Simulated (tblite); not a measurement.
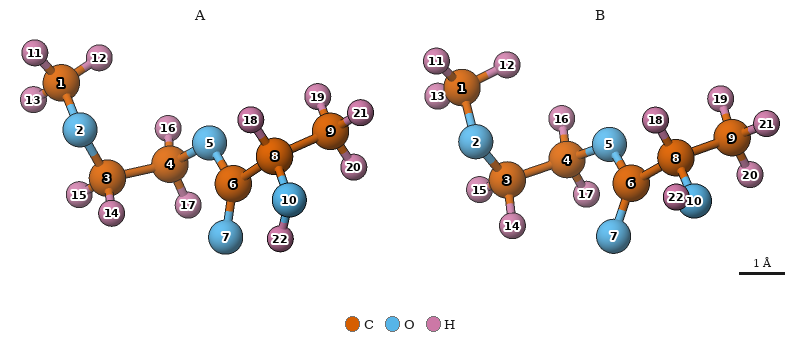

Two geometries of C6H12O4, drawn at one scale. One is the start of a relaxation, the other its converged end. The picture is a ball-and-stick view, seen at a tilt.

These are results of GFN2-xTB geometry optimisation, gas phase (tblite), not measurements. 

Which of the two is the end point?

Answer. Structure A is the relaxed one. The energy falls by 91.9 kJ/mol in 147 geometry steps. The atom that moves furthest after the best rigid fit is H22 (1.51 Å). By element the largest moves are H 1.51 Å, O 0.32 Å, C 0.20 Å. Near-neighbour distances that change, for instance: O5–C6 1.382 → 1.326 Å, C3–C4 1.481 → 1.536 Å, C1–H12 1.139 → 1.095 Å, C3–H14 1.136 → 1.093 Å. Among the angles between lasting bonds that change: C4–O5–C6 125.0° → 116.9°, O2–C1–H12 105.2° → 112.1°, C8–O10–H22 114.2° → 107.4°. Groups turn about C8–O10 by about 120°.

Timing: the GFN2-xTB geometry optimisation behind this (22 atoms in its input) took 0.92 s of wall time on one thread of Arm Neoverse V2, with a peak memory of 0.18 GiB. The host was shared, so the time is rough.
